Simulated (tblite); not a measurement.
# Geometry relaxation of C₅H₁₂N₂SSi

- system: C₅H₁₂N₂SSi, SMILES CC(C)([SiH2]N)SCC#N
- method: GFN2-xTB geometry optimisation, gas phase (tblite 0.8.0)

It belongs to a series of runs on one base structure; here: S inserted into a C-C bond.

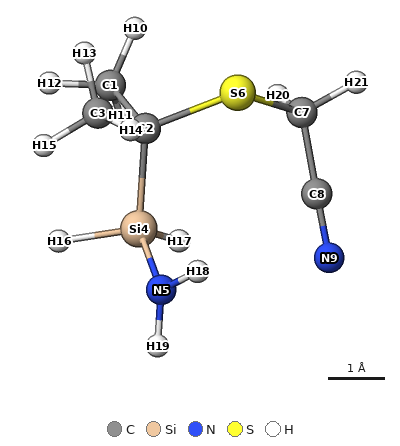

**Figure 1.** The structure as given in the input (ball-and-stick view, seen at a tilt; atoms are numbered from 1 in the order of the input).

## The input
```
{"job": {"kind": "relax", "xc": "GFN2-xTB", "basis": "xTB"}, "charge": 0, "multiplicity": 1}
C     -1.532100    -0.405900     1.198700
C     -0.635900    -0.447900    -0.042400
C     -1.485500    -0.956900    -1.168200
Si    -0.144100     1.335000    -0.323800
N      0.654300     1.572300    -1.857700
S      0.697000    -1.556700     0.354100
C      1.850100    -1.012900     1.616100
C      2.602500     0.136600     1.066500
N      3.206500     1.034800     0.635200
H     -1.475000    -1.396600     1.692700
H     -1.222700     0.398400     1.863400
H     -2.561500    -0.217300     0.812200
H     -2.081700    -1.808600    -0.809500
H     -0.803300    -1.270200    -1.984900
H     -2.196200    -0.157600    -1.536400
H     -1.425900     2.101100    -0.353700
H      0.557000     1.859000     0.855400
H      1.177600     0.785100    -2.254700
H      0.931700     2.526500    -2.098300
H      1.299900    -0.706300     2.550400
H      2.578500    -1.794800     1.939200
```

The first line tells a small driver script what to run in tblite; the rest is the geometry in Å.

Launch command:
```bash
OMP_NUM_THREADS=1 python <driver script> task.json out
```

## What the program printed
```
step      E/eV     max force
  0    -750.52012    2.968
  1    -750.80654    6.250
  2    -750.83513    5.435
  3    -751.06723    0.764
  4    -751.09937    0.399
  5    -751.15390    1.140
  6    -751.17914    0.667
  7    -751.19550    0.296
  8    -751.21138    0.545
  9    -751.22769    0.728
 10    -751.24154    0.533
 11    -751.25353    0.302
 12    -751.26427    0.332
 13    -751.27554    0.528
 14    -751.28753    0.467
 15    -751.29829    0.243
 16    -751.30575    0.172
 17    -751.31104    0.247
 18    -751.31593    0.232
 19    -751.32058    0.180
 20    -751.32488    0.205
 21    -751.32911    0.209
 22    -751.33402    0.199
 23    -751.34065    0.233
 24    -751.34965    0.258
 25    -751.35966    0.262
 26    -751.36783    0.242
 27    -751.37343    0.167
 28    -751.37796    0.177
 29    -751.38238    0.158
 30    -751.38634    0.185
 31    -751.38927    0.147
 32    -751.39151    0.099
 33    -751.39359    0.110
 34    -751.39551    0.133
 35    -751.39699    0.123
 36    -751.39813    0.103
 37    -751.39942    0.099
 38    -751.40208    0.166
 39    -751.40399    0.160
 40    -751.40572    0.085
 41    -751.40670    0.081
 42    -751.40765    0.099
 43    -751.40858    0.097
 44    -751.40943    0.087
 45    -751.41001    0.056
 46    -751.41043    0.076
 47    -751.41086    0.079
 48    -751.41138    0.097
 49    -751.41193    0.082
 50    -751.41238    0.070
 51    -751.41270    0.064
 52    -751.41298    0.056
 53    -751.41333    0.072
 54    -751.41379    0.070
 55    -751.41433    0.083
 56    -751.41481    0.074
 57    -751.41521    0.061
 58    -751.41567    0.061
 59    -751.41637    0.109
 60    -751.41729    0.129
 61    -751.41826    0.108
 62    -751.41914    0.070
 63    -751.41999    0.082
 64    -751.42080    0.106
 65    -751.42146    0.073
 66    -751.42184    0.038
 67    -751.42209    0.038
 68    -751.42231    0.049
 69    -751.42262    0.038
 70    -751.42287    0.037
 71    -751.42313    0.041
 72    -751.42335    0.039
 73    -751.42356    0.029
 74    -751.42374    0.030
 75    -751.42392    0.038
 76    -751.42408    0.046
 77    -751.42423    0.031
 78    -751.42434    0.022
 79    -751.42445    0.027
 80    -751.42459    0.049
 81    -751.42477    0.055
 82    -751.42493    0.038
 83    -751.42506    0.024
 84    -751.42519    0.037
 85    -751.42533    0.056
 86    -751.42550    0.060
 87    -751.42564    0.041
 88    -751.42576    0.023
 89    -751.42590    0.031
 90    -751.42607    0.047
 91    -751.42625    0.047
 92    -751.42635    0.028
 93    -751.42640    0.013
 94    -751.42643    0.013
 95    -751.42647    0.015
 96    -751.42650    0.015
 97    -751.42652    0.012
 98    -751.42654    0.010
```

## Trajectory as extended XYZ (Å, eV, eV/Å), 5 of the 99 frames kept, from step=0 to step=98
```
21
Properties=species:S:1:pos:R:3:forces:R:3 step=0 energy=-750.52012
C    -1.5321   -0.4059    1.1987   -0.6910  -0.2990  -0.3070
C    -0.6359   -0.4479   -0.0424   -0.9560   1.4490   1.2930
C    -1.4855   -0.9569   -1.1682    0.0060  -0.3430  -1.0500
Si   -0.1441    1.3350   -0.3238    0.4230   1.7220  -1.1140
N     0.6543    1.5723   -1.8577   -0.5090  -0.3920   0.7540
S     0.6970   -1.5567    0.3541    0.9060  -2.5260  -1.2680
C     1.8501   -1.0129    1.6161    0.7570   2.0660   1.0650
C     2.6025    0.1366    1.0665    0.9870   0.9690  -0.0750
N     3.2065    1.0348    0.6352   -1.3880  -2.1090   0.8630
H    -1.4750   -1.3966    1.6927   -0.3610   0.6490  -0.0120
H    -1.2227    0.3984    1.8634   -0.2440  -0.2540   0.2620
H    -2.5615   -0.2173    0.8122    0.6210  -0.0670   0.8380
H    -2.0817   -1.8086   -0.8095    0.2210   0.0830  -0.4210
H    -0.8033   -1.2702   -1.9849   -0.7290   0.0720   0.1950
H    -2.1962   -0.1576   -1.5364    0.9150  -0.8750   0.3740
H    -1.4259    2.1011   -0.3537    0.3070  -0.2310  -0.0990
H     0.5570    1.8590    0.8554    0.0490  -0.1010   0.0290
H     1.1776    0.7851   -2.2547   -0.0910   1.0160   0.1350
H     0.9317    2.5265   -2.0983    0.1260  -1.0260   0.0040
H     1.2999   -0.7063    2.5504    0.3700  -0.0420  -0.7410
H     2.5785   -1.7948    1.9392   -0.7170   0.2380  -0.7240
21
Properties=species:S:1:pos:R:3:forces:R:3 step=24 energy=-751.34965
C    -1.5400   -0.4517    1.2871   -0.0130   0.0260   0.0160
C    -0.7031   -0.3480    0.0172   -0.0810  -0.2310   0.0460
C    -1.4434   -0.9686   -1.1669   -0.0470   0.0090  -0.0430
Si   -0.1898    1.4697   -0.3166   -0.0300  -0.2510  -0.0500
N     0.6064    1.4652   -1.8301    0.0370   0.0500  -0.1290
S     0.7478   -1.5041    0.1402    0.0530   0.0030  -0.0360
C     1.7833   -0.9046    1.5348    0.0460   0.1030   0.0000
C     2.6616    0.1298    1.0727    0.0590   0.0580   0.0570
N     3.3558    0.9457    0.6679   -0.0570  -0.0820  -0.0020
H    -1.5891   -1.4840    1.6479   -0.0390   0.1480  -0.0650
H    -1.1462    0.1851    2.0827    0.0280  -0.1300  -0.0400
H    -2.5539   -0.1051    1.0796    0.0840  -0.0610  -0.0090
H    -1.9033   -1.9196   -0.8903    0.0630   0.0490   0.0280
H    -0.7458   -1.1556   -1.9809   -0.0150   0.0140  -0.0240
H    -2.2194   -0.3090   -1.5444   -0.0520   0.0900   0.0950
H    -1.4175    2.2453   -0.4655   -0.0270   0.0380  -0.0270
H     0.5611    1.9262    0.8494    0.0470   0.0930   0.1530
H     1.2914    0.7608   -2.0560   -0.0170  -0.0720   0.1060
H     0.9323    2.3542   -2.1672    0.0250   0.0890  -0.0810
H     1.1251   -0.5492    2.3302    0.0990  -0.0470   0.0030
H     2.3779   -1.7655    1.8625   -0.1660   0.1050   0.0010
21
Properties=species:S:1:pos:R:3:forces:R:3 step=49 energy=-751.41193
C    -1.5169   -0.5283    1.2898    0.0040   0.0090   0.0000
C    -0.7066   -0.3711    0.0142   -0.0050  -0.0200   0.0060
C    -1.4986   -0.9292   -1.1622    0.0100   0.0020   0.0090
Si   -0.1959    1.4462   -0.3304   -0.0250  -0.0280   0.0040
N     0.6768    1.3839   -1.8042    0.0230   0.0060   0.0160
S     0.7888   -1.4687    0.0998   -0.0550  -0.0140  -0.0590
C     1.7610   -0.8073    1.5127    0.0070  -0.0010   0.0320
C     2.7196    0.1562    1.0651   -0.0010   0.0300  -0.0310
N     3.4755    0.9169    0.6657   -0.0090   0.0000  -0.0200
H    -1.7120   -1.5808    1.4995   -0.0060   0.0200   0.0040
H    -1.0183   -0.0883    2.1525    0.0020  -0.0060  -0.0020
H    -2.4707   -0.0165    1.1729    0.0020  -0.0050  -0.0050
H    -1.8143   -1.9547   -0.9674    0.0200   0.0030  -0.0130
H    -0.8989   -0.9157   -2.0685    0.0030  -0.0100  -0.0060
H    -2.3839   -0.3191   -1.3288   -0.0040  -0.0150   0.0090
H    -1.4132    2.2083   -0.5967   -0.0110   0.0230   0.0040
H     0.4708    1.9681    0.8716    0.0040   0.0080   0.0030
H     1.4153    0.7028   -1.8995    0.0110  -0.0140   0.0090
H     0.9650    2.2526   -2.2230    0.0170   0.0120   0.0010
H     1.0746   -0.3745    2.2376   -0.0040   0.0310   0.0420
H     2.2728   -1.6638    1.9537    0.0170  -0.0320  -0.0010
21
Properties=species:S:1:pos:R:3:forces:R:3 step=74 energy=-751.42374
C    -1.5500   -0.5197    1.2914    0.0060   0.0020  -0.0070
C    -0.7280   -0.3785    0.0214    0.0120  -0.0060   0.0130
C    -1.5072   -0.9419   -1.1603    0.0050   0.0040   0.0140
Si   -0.2036    1.4371   -0.3172   -0.0100  -0.0120  -0.0010
N     0.7694    1.3688   -1.7266    0.0020  -0.0040   0.0060
S     0.7476   -1.4974    0.1309   -0.0170   0.0120   0.0150
C     1.7683   -0.7857    1.4880    0.0230   0.0100   0.0070
C     2.6815    0.1772    0.9520    0.0070   0.0160  -0.0020
N     3.3945    0.9314    0.4697    0.0020  -0.0010  -0.0030
H    -1.8061   -1.5631    1.4772    0.0030   0.0030   0.0030
H    -1.0235   -0.1313    2.1617   -0.0030  -0.0060   0.0110
H    -2.4723    0.0494    1.1885   -0.0020   0.0000  -0.0040
H    -1.7092   -2.0035   -1.0172   -0.0210  -0.0140  -0.0070
H    -0.9491   -0.8175   -2.0841    0.0160  -0.0100  -0.0140
H    -2.4555   -0.4189   -1.2548   -0.0180   0.0180  -0.0150
H    -1.4001    2.1999   -0.6653   -0.0010   0.0010   0.0070
H     0.3878    1.9696    0.9208   -0.0140   0.0090   0.0030
H     1.4974    0.6712   -1.7734    0.0120   0.0000  -0.0020
H     1.1113    2.2349   -2.1098    0.0030  -0.0070   0.0040
H     1.1178   -0.3424    2.2416    0.0010   0.0000  -0.0210
H     2.3201   -1.6228    1.9197   -0.0080  -0.0130  -0.0100
21
Properties=species:S:1:pos:R:3:forces:R:3 step=98 energy=-751.42654
C    -1.5623   -0.5269    1.2949    0.0010  -0.0030  -0.0020
C    -0.7374   -0.3850    0.0272    0.0030   0.0020   0.0000
C    -1.5133   -0.9398   -1.1614    0.0000  -0.0010   0.0020
Si   -0.2155    1.4314   -0.3076    0.0020   0.0020  -0.0020
N     0.7933    1.3574   -1.6906    0.0000   0.0000  -0.0020
S     0.7382   -1.5022    0.1373   -0.0050   0.0030  -0.0020
C     1.7837   -0.7709    1.4664    0.0010  -0.0010  -0.0010
C     2.6916    0.1875    0.9133   -0.0080   0.0050   0.0010
N     3.4023    0.9390    0.4233   -0.0010  -0.0050  -0.0040
H    -1.8239   -1.5694    1.4772    0.0020  -0.0060  -0.0010
H    -1.0352   -0.1458    2.1684   -0.0020  -0.0020   0.0000
H    -2.4821    0.0465    1.1917    0.0030   0.0000   0.0000
H    -1.7675   -1.9887   -1.0052    0.0000   0.0000   0.0030
H    -0.9258   -0.8592   -2.0728   -0.0040  -0.0030   0.0050
H    -2.4350   -0.3769   -1.2927    0.0050   0.0000   0.0000
H    -1.4078    2.1857   -0.6869    0.0010   0.0020   0.0010
H     0.3381    1.9766    0.9428   -0.0020   0.0030   0.0030
H     1.5259    0.6632   -1.7147    0.0050   0.0020  -0.0060
H     1.1397    2.2210   -2.0749    0.0020   0.0020   0.0030
H     1.1431   -0.3204    2.2240    0.0040   0.0000  -0.0050
H     2.3406   -1.6064    1.8947   -0.0060  -0.0010   0.0080
```

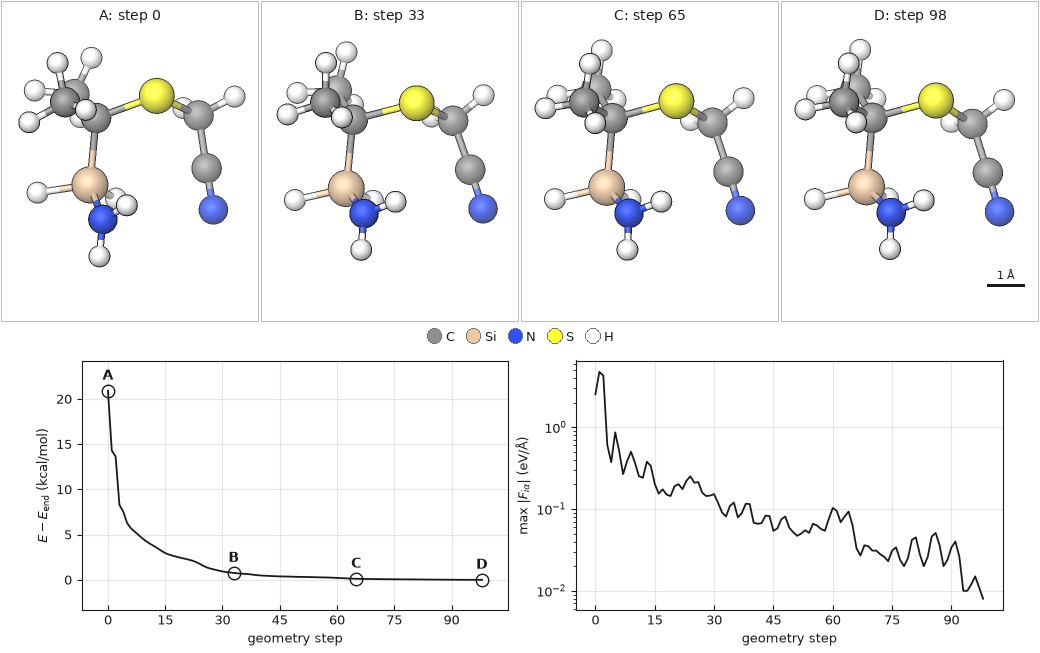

**Figure 2.** Frames of the relaxation (ball-and-stick view, seen at a tilt) above the curves, on which the letters mark them (steps are counted from 0).

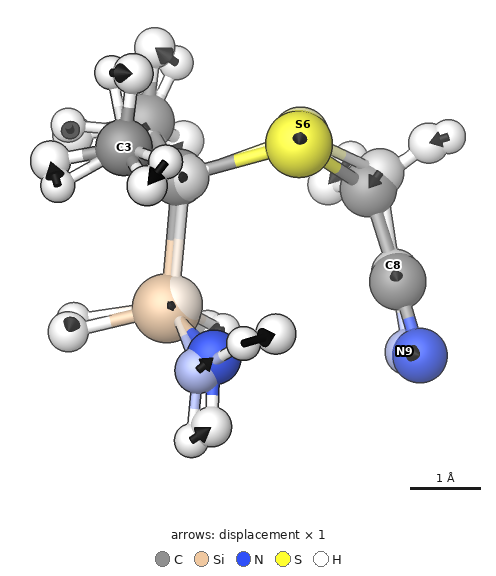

**Figure 3.** Start (faint) and end (solid) with the displacements as black arrows, at true length (ball-and-stick view, seen at a tilt). The two geometries are laid on each other by the best rigid fit. The largest moves after the best rigid fit, 0.65 Å, are those of H11 and H18. By element the largest moves are H 0.65 Å, N 0.31 Å, C 0.29 Å, S 0.23 Å, Si 0.12 Å. Among the contacts that change: C2–S6 1.779 → 1.854 Å, C2–Si4 1.871 → 1.919 Å, S6–C7 1.794 → 1.842 Å, C7–C8 1.480 → 1.431 Å. Among the angles that change: C2–S6–C7 116.7° → 104.8°, H18–N5–H19 119.1° → 109.3°, C3–C2–S6 112.4° → 103.4°. The energy falls by 20.9 kcal/mol in 98 geometry steps. The largest force component goes from 2.5 to 0.008 eV/Å. (Atoms are counted from 1 in the order of the input.)

## Results in brief

- outcome: converged
- total energy: −751.4265 eV
- hardware: 1 CPU thread, shared host
- wall time: 1.6 s
- peak memory: 0.18 GiB

Hardware: one thread of Arm Neoverse N1. The machine was shared with other jobs.
